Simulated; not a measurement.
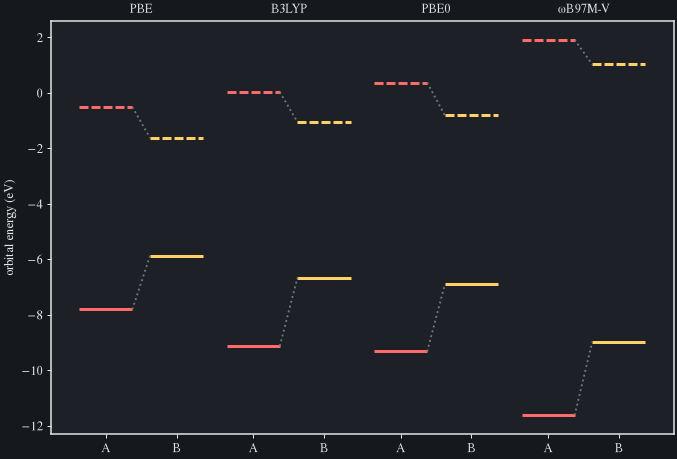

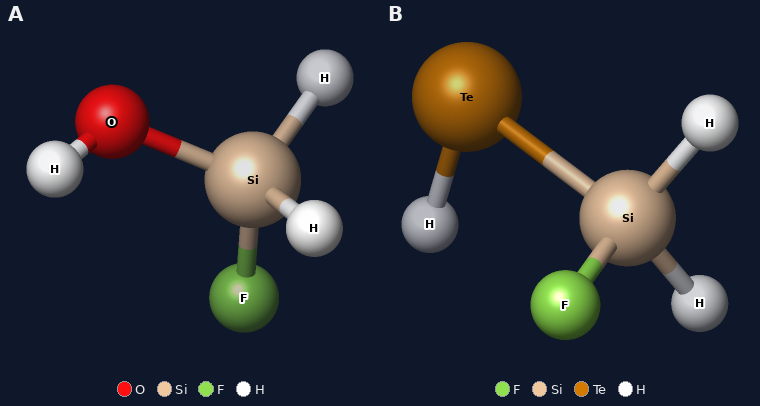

One change: A, SiH₃OF (SMILES O[SiH2]F), becomes B, SiH₃TeF (SMILES F[SiH2][TeH]). OH on Si is replaced by TeH. HOMO (solid) and LUMO (dashed) computed in def2-TZVPP at PBE0-D4/def2-TZVP geometries, both minima by their frequencies, gas phase. Empty levels above zero depend strongly on the basis.

**What does the change do to HOMO and LUMO?**

PBE: the HOMO rises by 1.94 eV, the LUMO falls by 1.12 eV, and the separation goes from 7.30 to 4.24 eV. B3LYP: the HOMO rises by 2.46 eV, the LUMO falls by 1.08 eV, and the separation goes from 9.16 to 5.61 eV. PBE0: the HOMO rises by 2.43 eV, the LUMO falls by 1.18 eV, and the separation goes from 9.69 to 6.08 eV. ωB97M-V: the HOMO rises by 2.65 eV, the LUMO falls by 0.89 eV, and the separation goes from 13.54 to 10.00 eV.

**Do the functionals agree on the effect?**

They agree on the direction for both levels; the HOMO shift lies between 1.94 and 2.65 eV and the LUMO shift between −1.18 and −0.89 eV, while the separations themselves differ by up to 6.2 eV between functionals.

Note: core potentials past krypton; spin-orbit coupling is left out, and with Te it can shift these values.
